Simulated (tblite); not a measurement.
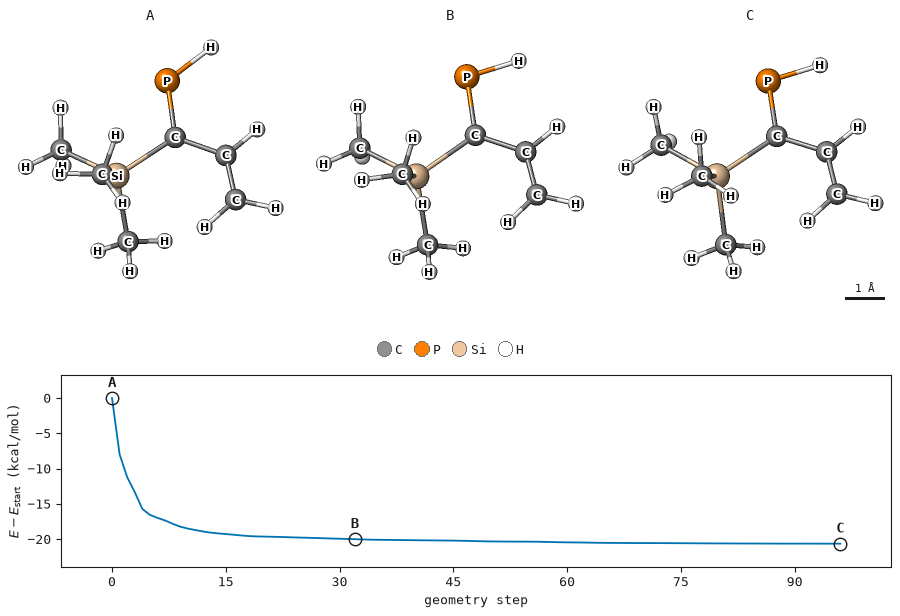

Frames of a relaxation of C₆H₁₃PSi, marked on the history of the run. The picture is a ball-and-stick view, seen at a tilt.

The calculation used GFN2-xTB geometry optimisation, gas phase (tblite 0.8.0). 

Q: Describe the path.

A: An H atom moves most after the best rigid fit: 0.64 Å. By element the largest moves are H 0.64 Å, P 0.26 Å, C 0.17 Å, Si 0.05 Å. Among the contacts that change: C–Si 1.848 → 1.907 Å, C–H 1.136 → 1.086 Å, H–P 1.462 → 1.414 Å, C–Si 1.866 → 1.914 Å. Among the angles between lasting bonds that change: C–P–H 120.6° → 97.5°, H–C–H 115.1° → 107.7°, Si–C–H 105.0° → 111.0°. Among other motions, groups turn about C–Si by about 25°, C–Si by about 25°. After 96 geometry steps the energy has fallen by 20.6 kcal/mol. The run took 1.5 s on 1 thread of Arm Neoverse N1, on a shared host. From step 0 to 32: an H atom moves most (0.45 Å), energy −20.0 kcal/mol. From step 32 to 96: an H atom moves most (0.43 Å), energy −0.64 kcal/mol.

```tsv
step	E − E(0), kcal/mol
0	0.00
1	-7.97
2	-11.21
3	-13.33
4	-15.72
5	-16.56
6	-16.98
7	-17.35
8	-17.82
9	-18.23
10	-18.50
15	-19.27
19	-19.60
24	-19.75
28	-19.87
33	-20.04
37	-20.11
42	-20.17
46	-20.22
51	-20.33
55	-20.35
60	-20.45
64	-20.51
69	-20.55
73	-20.56
78	-20.59
82	-20.61
87	-20.62
91	-20.63
96	-20.64
```
